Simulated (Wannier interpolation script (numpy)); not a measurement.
# Spin Hall conductance of a buckled honeycomb sheet of PAs

Buckled honeycomb sheet of PAs, a = 3.456 Å in the plane, relaxed without spin–orbit coupling. The run is a PBE calculation with spin–orbit coupling in the unnamed code; Wannier functions (5 × 5 × 1 k-points) carry it to the 175 × 175 × 1 points of the sum, with Fermi occupations at 100 K. The spin points along the normal z, the current along x and the field along y; exchanging x and y turns the sign.

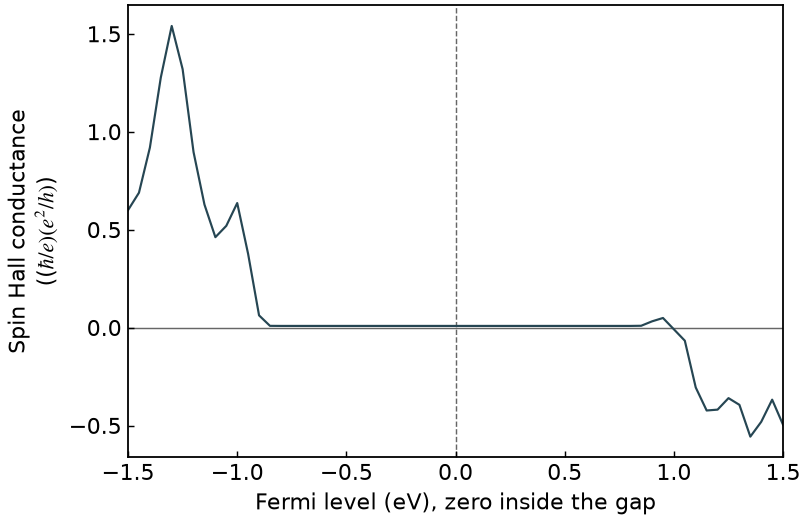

With the Fermi level in the gap the spin Hall conductance is practically zero. The Z₂ index of the filled bands is 0: the sheet is an ordinary insulator. The curve lies farthest from zero at −1.30 eV, with 1.54 (ħ/e)(e²/h). The bands are held fixed while the Fermi level moves. The sum holds the intrinsic contribution only, without scattering. Whether such a sheet can be made isn't tested here.

The run (Wannier interpolation script, sums over meshes up to 175×175×1, PBE, spin-orbit, AsP, 2 atoms, k-mesh 5×5×1, cutoff 420 eV) took 2.5 s on 4 threads of Arm Neoverse V2, shared host. The earlier runs whose files it reads are not counted.
